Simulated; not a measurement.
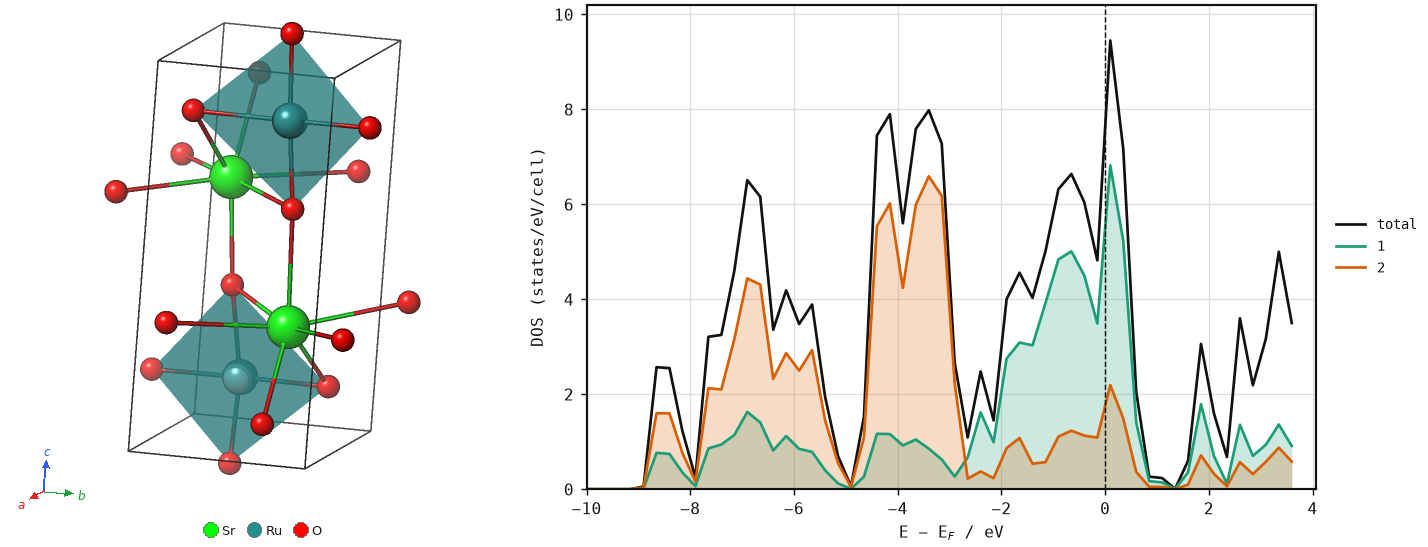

Density of states, beside the structure. Energies are counted from the Fermi level. The partial curves are projected on Löwdin-orthogonalised atomic shells.

Calculation on SrRuO$_{2}$, space group P1 (No. 1), 8 atoms in the cell, a cell with substituted atoms.

Method: DFT with LDA, PAW plane waves, spin-orbit coupling, 5×3×5 k mesh, Fermi-Dirac smearing of 0.1 eV.

Question: Assign each number in the legend. The candidates: O 2p, Ru 4d.

Answer: 1 is Ru 4d; 2 is O 2p.

Question: What is the density of states at the Fermi level?

Answer: It is a metal. The density of states at the Fermi level is about 7.1 per eV and cell (mean within 0.25 eV), or 0.89 per atom.

The run is magnetic, with a net spin moment of 0.7 μB a cell, so time reversal doesn't pair the spinor levels. The run may have settled in a state above the lowest, so this need not be the ground state. The structure was built from a prototype or by substitution, so it need not be a known phase. The atoms aren't at rest in this cell (largest force 2.9 eV/Å), so the relaxed material can differ.

Cost: the run behind this (8 atoms in its input) took 2.9 min of wall time on 4 threads (processor not recorded). The program was a development build.
